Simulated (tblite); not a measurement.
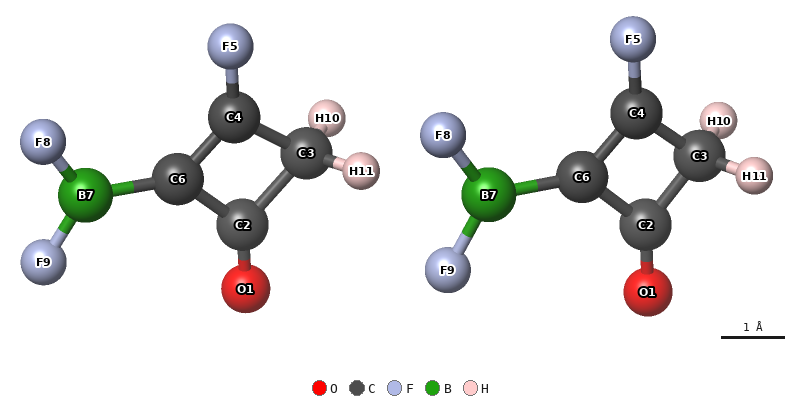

Two geometries of C4H2BF3O, drawn at one scale. One is the start of a relaxation, the other its converged end. The picture is a ball-and-stick view, seen at a tilt.

All numbers below come from GFN2-xTB geometry optimisation, gas phase (tblite 0.8.0). 

Q: Which one is relaxed?

A: The left one is the relaxed one. After 26 geometry steps the energy has fallen by 34.7 kcal/mol. The largest move after the best rigid fit is that of F9, 0.17 Å. By element the largest moves are F 0.17 Å, H 0.14 Å, C 0.12 Å, O 0.08 Å, B 0.06 Å. Near-neighbour distances that change, for instance: B7–F8 1.452 → 1.317 Å, B7–F9 1.439 → 1.312 Å, C2–C3 1.428 → 1.553 Å, C3–C4 1.434 → 1.496 Å. Bond angles that change, for instance: C2–C3–C4 93.2° → 82.2°, C3–C4–C6 89.5° → 98.4°, C3–C4–F5 135.0° → 128.6°. Cost: 0.11 s on 1 thread of Arm Neoverse V2, with other jobs on the host.
